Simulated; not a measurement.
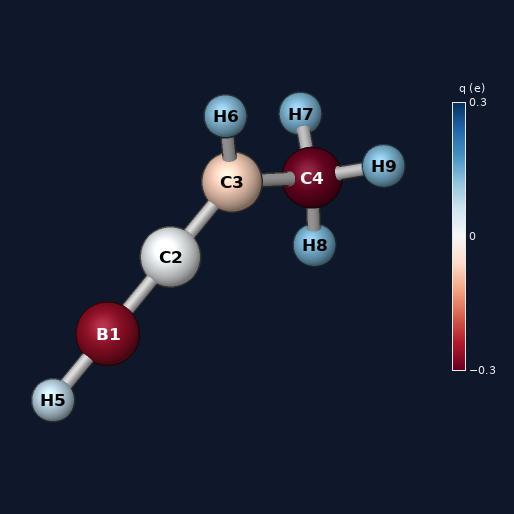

Atoms are coloured by their Mulliken charges. The computed structure is the end point of a PBE0-D4/def2-TZVP optimisation. No frequency run is at hand to confirm it as a minimum. Method: RKS PBE0-D4/def2-TZVP.

Which atom carries the highest charge (most positive or least negative)?

Answer. H8 (0.14 e).

And the lowest?

Answer. C4 (−0.29 e).

List the Mulliken charges.

| atom | value (e) |
| --- | --- |
| B1 | −0.26 |
| C2 | 0.01 |
| C3 | −0.07 |
| C4 | −0.29 |
| H5 | 0.08 |
| H6 | 0.13 |
| H7 | 0.13 |
| H8 | 0.14 |
| H9 | 0.13 |

Mulliken values depend strongly on the basis set and can even reverse the polarity of a bond.

The PBE0-D4/def2-TZVP run behind this (9 atoms in its input) needed 7 s on 2 threads of AMD EPYC 9B45. The host was shared, and the program was a development build.
